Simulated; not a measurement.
# A thicker film of Mg2Ge (111) from two thinner ones

In a field along its normal an insulating film takes a dipole p. Written as a length, p/(ε₀AE), it should grow by 1 − 1/ε for each ångström added.

**Method.** Plane waves with PAW datasets (the program's set soft_2), PBE; antifluorite films relaxed at a bulk in-plane lattice constant near the measured one, then held in weak fields of both signs with a dipole correction (A is the cell's area, E the outer field).

```
    run  distance between the outer atoms (Å)  p/(ε₀AE) (Å)
2 units                                 5.194         8.165
3 units                                 8.925        11.737
5 units                                16.358             ?
```

Q: Estimate the withheld value from the rows shown.

Two rows fix a line: slope = (11.737 − 8.165) / (8.925 − 5.194) = 0.9574, intercept 3.1922. That slope means ε = 1/(1 − 0.9574) = 23.47. At 16.358 it gives 0.9574 × 16.358 + 3.1922 = 18.853 Å, beyond the rows fitted. Rounding of the rows alone allows about ±0.005 Å there; two rows can't show whether the line holds.

The run itself gives 18.781 Å: a miss of −0.072 Å, or 0.4 % of the value. The length is met to within 1 %, though ε is more sensitive than the length: the two thickest films give ε = 19.11.

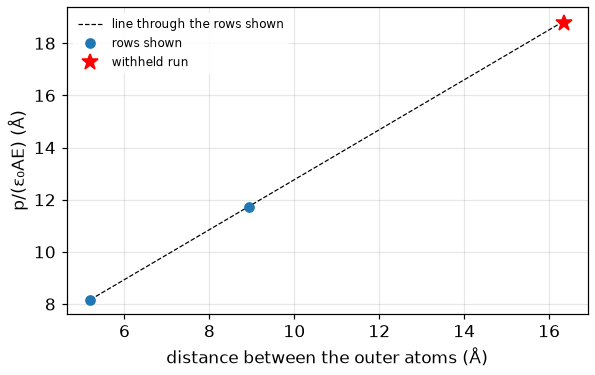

The fit and the withheld run.

Caveats: This is the electronic response alone. A unit is one step of the cut along the normal (a plane, a pair of planes or a cell), and the layers relax along it, away from their bulk spacing where the functional's lattice constant differs from the one held.

Wall times in the study that this comes from, which may hold more runs than are used here (PBE, Mg2Ge), all on 4 threads of Arm Neoverse V1, shared host:

| run | atoms | k-mesh | cutoff | runs | wall time |
| --- | --- | --- | --- | --- | --- |
| relaxation of atoms | 6 | 12×12×1 | 420 eV | 3 | 27 to 49 s each |
| SCF | 6 | 12×12×1 | 420 eV | 2 | 12 s each |
| relaxation of atoms | 9 | 12×12×1 | 420 eV | 3 | 54 to 84 s each |
| SCF | 9 | 12×12×1 | 420 eV | 2 | 25 s each |
| relaxation of atoms and DOS | 15 | 12×12×1 | 420 eV | 1 | 4 min |
| SCF | 15 | 12×12×1 | 420 eV | 2 | 74 s each |
| relaxation of atoms | 15 | 12×12×1 | 420 eV | 2 | 2.1 min each |
| SCF and bands | 3 | 8×8×8 | 420 eV | 1 | 2.8 s |
| align-bands (post-processing) | 15 | – | – | 1 | 7 s |

[Logs are printed without paths, hosts, clocks, repeated set-up lines and the standing remarks that a program may print on its own settings, such as how far it seeks lower states.]
